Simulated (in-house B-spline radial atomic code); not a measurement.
No³⁺ (Z = 102, 99 electrons) in the configuration [Rn] 5f13 (high spin). It is put inside a hard spherical wall of varying radius. Theory: non-relativistic r2SCAN, spin-polarised, spherical fractional occupations, point nucleus, hard spherical wall, basis-set limit (computed with an in-house B-spline radial code). Wanted, and plotted below: the energy of other fillings against the starting one at the same radius, on a scale that is linear within ±10 eV and logarithmic beyond.

Against 5f13: 4f14 5d10 5f14 6s2 6p5 lies 5.79 eV above it at 8.43 bohr and crosses it between 2.39 and 1.93 bohr, ending at −104.0 eV at 1.41 bohr; 4f14 5d9 5f13 6s2 6p6 6f1 lies 180.4 eV above it at 8.43 bohr and never crosses it, ending at 443.8 eV at 1.41 bohr. At the tightest wall the lowest of the fillings run is 4f14 5d10 5f14 6s2 6p5; others weren't tried.

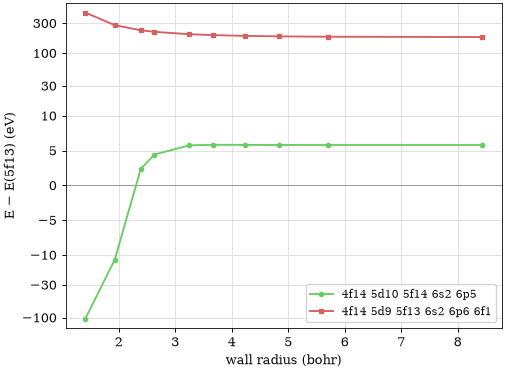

Time and hardware: 30 timed runs behind this took 0.17 to 0.25 s of wall time each (median 0.21 s), on one thread (processor not recorded).
